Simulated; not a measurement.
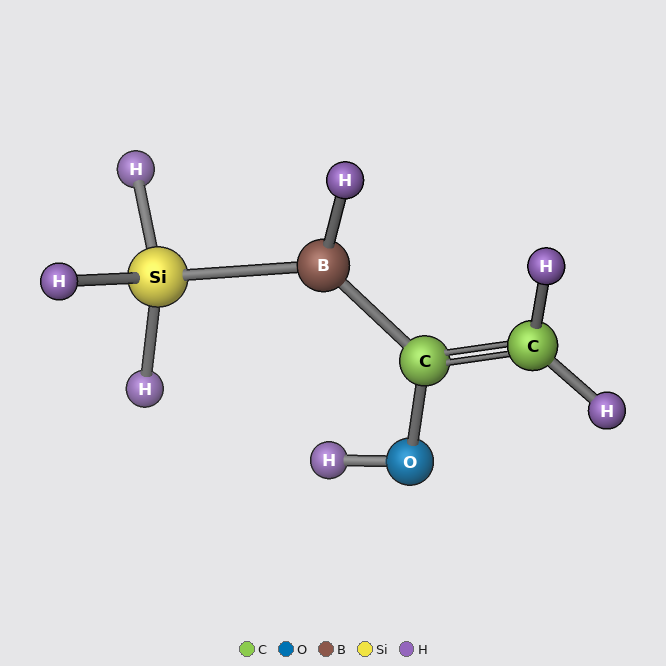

The geometry was computed by an optimisation with PBE0-D4/def2-TZVP. No frequency run is at hand to confirm it as a minimum. Program: an electronic-structure code.

Tabulate HOMO–LUMO gap (eV), HOMO energy (eV) at these levels: B3LYP-D4/def2-TZVPP; PBE-D4/def2-TZVPP; PBE0-D4/def2-TZVPP; r2SCAN-D4/def2-TZVPP; ωB97M-V/def2-TZVPP; ωB97X-V/def2-TZVPP.

```csv
level,HOMO–LUMO gap (eV),HOMO energy (eV)
B3LYP-D4/def2-TZVPP,4.27,−7.04
PBE-D4/def2-TZVPP,2.64,−6.14
PBE0-D4/def2-TZVPP,4.65,−7.26
r2SCAN-D4/def2-TZVPP,3.01,−6.32
ωB97M-V/def2-TZVPP,8.80,−9.45
ωB97X-V/def2-TZVPP,9.02,−9.50
```

Timing: 6 timed runs behind this (inputs of 12 atoms) took 2.8 to 11 s of wall time each (median 4.6 s), on 4 threads of Arm Neoverse V1. The hosts were shared, and the program was a development build.
